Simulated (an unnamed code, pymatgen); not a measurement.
**What cell gives these lines?**

The list is the powder pattern of one crystalline phase, taken with Cu Kα (mean) X-rays, λ = 1.54184 Å. It contains Rb, Ge and F.

The pattern is calculated, not measured: kinematic powder X-ray diffraction, neutral independent atoms without anomalous dispersion, Lorentz-polarisation factor of an unpolarised beam without monochromator (pymatgen; isotropic B of 0.71 Å² (Rb), 0.72 Å² (Ge) and 0.73 Å² (F)). Listed are lines of intensity 1 or more between 5° and 90°.

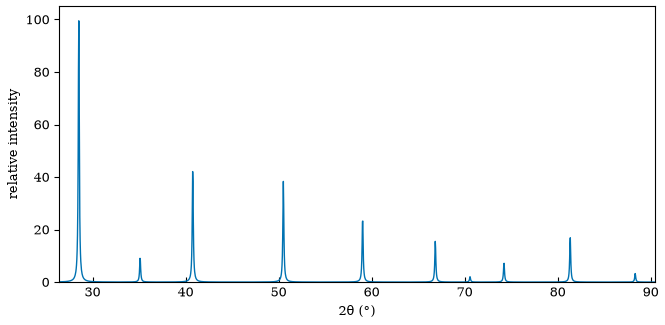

| 2θ (°) | I |
| --- | --- |
| 28.523 | 100.0 |
| 35.121 | 9.3 |
| 40.778 | 43.5 |
| 50.515 | 38.3 |
| 59.036 | 24.9 |
| 66.851 | 15.7 |
| 70.583 | 2.0 |
| 74.232 | 7.4 |
| 81.351 | 17.2 |
| 88.338 | 3.3 |

Find the lattice, the cell and the symmetry.

Take 1/d² = (2 sin θ/λ)² for each line. The values are whole multiples N of one number, 0.051056 Å⁻², so the metric is cubic with N = h² + k² + l².

```
2θ (°)  1/d² (Å⁻²)   N  hkl  a = d√N (Å)
28.523     0.10211   2  110       4.4256
35.121     0.15317   3  111       4.4256
40.778     0.20423   4  200       4.4256
50.515     0.30634   6  211       4.4256
59.036     0.40845   8  220       4.4256
66.851     0.51057  10  310       4.4256
70.583     0.56162  11  311       4.4256
74.232     0.61268  12  222       4.4256
81.351     0.71479  14  321       4.4256
88.338     0.81690  16  400       4.4256
```

Cell: a = 4.4256 Å; volume 86.7 Å³.

In the true structure no condition holds for general hkl: the lattice is primitive. The space group sets no further condition on zones or rows. Absences alone leave P23, Pm-3, P432, P-43m and Pm-3m; intensities must choose among them. Among the listed lines only 111 and 311 break h+k+l=2n, so the primitive lattice rests on few lines. The listed lines don't settle it: they also obey conditions that the true group lacks (for one, 0kl: k+l=2n), since the lines that break them are weak, overlapped or out of range. Groups such as Pn-3, Pn-3m, P2_13 and P4_232, each with conditions of its own, can't be excluded from this list.

The lines alone don't give the cell's content. In the model, 1 formula unit of RbGeF3 fills the cell, 17.3 Å³ a site, density 4.12 g/cm³.

Structure used (RbGeF3, Pm-3m (no. 221)):

| site | atom | x | y | z |
| --- | --- | --- | --- | --- |
| 1a | Rb | 0 | 0 | 0 |
| 1b | Ge | 1/2 | 1/2 | 1/2 |
| 3c | F | 1/2 | 1/2 | 0 |

A made-up structure: cell and coordinates come from a r2SCAN relaxation of a made-up starting structure.

Measured cost of the runs behind these results (RbGeF3), all on 4 threads of Intel Xeon Platinum 8375C at 2.90GHz (Ice Lake), shared host:

| program | run | level | atoms | k-mesh | cutoff | wall time |
| --- | --- | --- | --- | --- | --- | --- |
| pymatgen | X-ray powder pattern | – | – | – | – | 1.8 s |
| unnamed code | cell relaxation | r2SCAN | 5 | 6×6×6 | 500 eV | 9.5 s |

[Logs are printed without paths, hosts, clocks, repeated set-up lines and the standing remarks that a program may print on its own settings, such as how far it seeks lower states.]

[A formula made up here can match a known compound.]
